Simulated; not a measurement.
```xyz
13
Lattice="3.5659 0.0000 0.0000 0.0000 6.7692 0.0000 0.0000 0.0000 5.7846" Properties=species:S:1:pos:R:3 pbc="T T T"
K     1.7829    3.3846    2.6975
Al    0.0000    1.6687    0.0187
Al    0.0000    5.1005    0.0187
Al    0.0000    0.0000    3.0949
H     1.7829    1.6976    0.1026
H     0.0000    0.0000    5.2938
H     0.0000    3.3846    0.5408
H     0.0000    1.2519    1.7583
H     0.0000    1.9205    4.1156
H     1.7829    5.0716    0.1026
H     0.0000    5.5173    1.7583
H     0.0000    4.8487    4.1156
H     1.7829    0.0000    3.2895
```

Space group Pmm2; a structure generated by program, which may or may not match a known phase; computed without spin polarisation.

These are results of DFT PBE, scalar-relativistic, plane waves, PAW, not measurements.

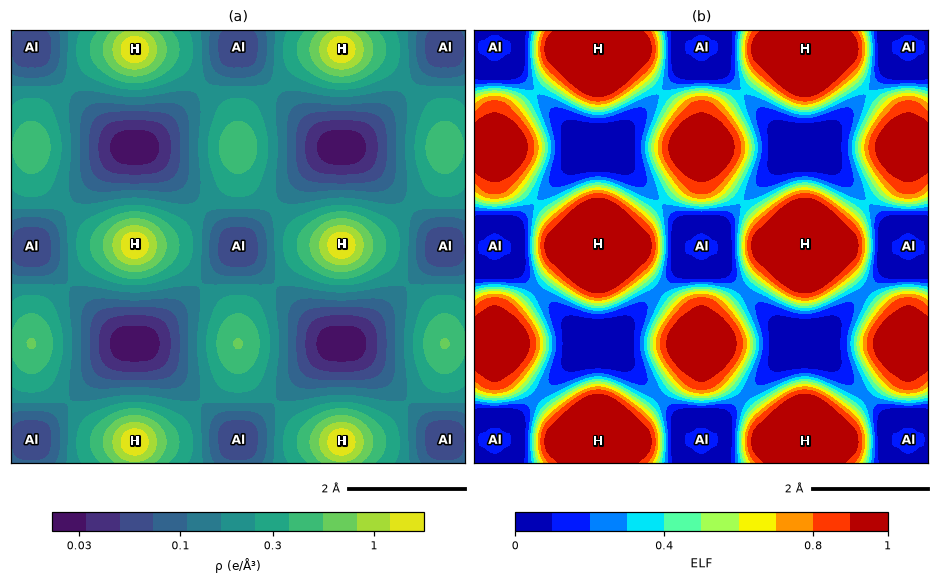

KAl$_{3}$H$_{9}$. (a) valence electron density; (b) ELF on the (001) plane of the conventional cell.

Core electrons are frozen (PAW), and the valence fields are smoothed inside the atomic spheres.

Question: What does the map show?

Answer: Atoms in the plane: Al and H.
Atoms just off the plane (H, 0.5 Å away) can leave unmarked features too.
Al–H (1.79 Å): ρ at the midpoint is about 0.3 e/Å³; the ELF climbs to about 1 towards the hydrogen.
Between the atoms the lowest density in this plane is 0.02 e/Å³.

Question: Metal or insulator at this level of theory?

Answer: It is metallic or semimetallic at this level of theory: no gap opens.

Timing: the PBE cell relaxation behind this (13 atoms in its input) took 66 s of wall time on 4 threads of Arm Neoverse V2, with a peak memory of 0.71 GiB. Launch command: `dft run input.yaml --threads 4 --pin off --max-ram 8192MiB --backend cpu --events-out ev --progress --plain --runs-dir out`. The host was shared, and the program was a development build.
